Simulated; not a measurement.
# CH5F3Ti: the cost of one run

Method: RKS revPBE-D4/def2-SVP.

### 1 The structure to begin with

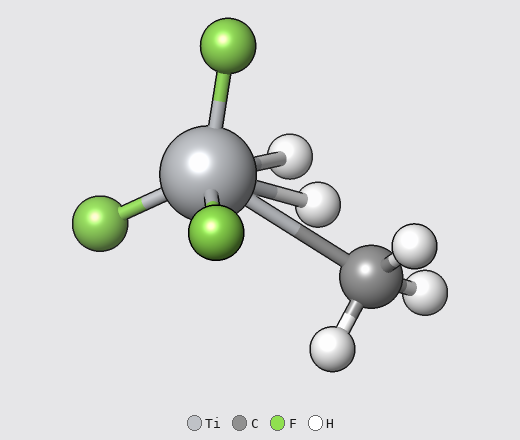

Start, viewed from a free direction; titanium light grey, carbon grey, fluorine green, hydrogen white.

As a file:

```xyz
10

Ti   -0.9762   -0.8519    0.0520
C     1.0767    0.6528   -0.2729
F    -0.2385   -1.8751   -1.1080
F    -0.9802   -1.7594    1.5047
F    -2.3779   -0.2205   -0.7033
H    -0.0064    0.8220    0.6086
H    -0.6875    1.0929    1.2795
H     1.5130    1.5980    0.0331
H     0.8901    0.6949   -1.3560
H     1.7869   -0.1537   -0.0378
```

### 2 A restrained relaxation towards end A

Springs on the bonds that form and break draw the guess towards this end; the thresholds are loose.

Contents of input.yaml:

```yaml
crystal:
  periodic: [false, false, false]
  atoms:
    - { symbol: Ti, position_ang: [-0.9762, -0.8519, 0.052] }
    - { symbol: C, position_ang: [1.0767, 0.6528, -0.2729] }
    - { symbol: F, position_ang: [-0.2385, -1.8751, -1.108] }
    - { symbol: F, position_ang: [-0.9802, -1.7594, 1.5047] }
    - { symbol: F, position_ang: [-2.3779, -0.2205, -0.7033] }
    - { symbol: H, position_ang: [-0.0064, 0.822, 0.6086] }
    - { symbol: H, position_ang: [-0.6875, 1.0929, 1.2795] }
    - { symbol: H, position_ang: [1.513, 1.598, 0.0331] }
    - { symbol: H, position_ang: [0.8901, 0.6949, -1.356] }
    - { symbol: H, position_ang: [1.7869, -0.1537, -0.0378] }
basis:
  gaussian: { orbitals: def2-SVP }
hamiltonian:
  xc: revpbe
  dispersion: d4
relax:
  f_tol: 0.15
  max_steps: 25
  restrain:
    - { distance: [0, 6], at: 3.21, k: 30.0 }
    - { distance: [5, 1], at: 2.37, k: 30.0 }
    - { distance: [0, 1], at: 2.36, k: 30.0 }
    - { distance: [5, 6], at: 0.62, k: 30.0 }
```

The run is started by

```sh
$ dft run input.yaml --threads 2 --pin off --max-ram 3072MiB --backend cpu --events-out ev --progress --plain --runs-dir out
```

Q: Estimate wall time and peak memory on 2 threads of Intel Xeon Platinum 8375C at 2.90GHz (Ice Lake), shared host.

About 32 s, with a peak of 0.19 GiB.
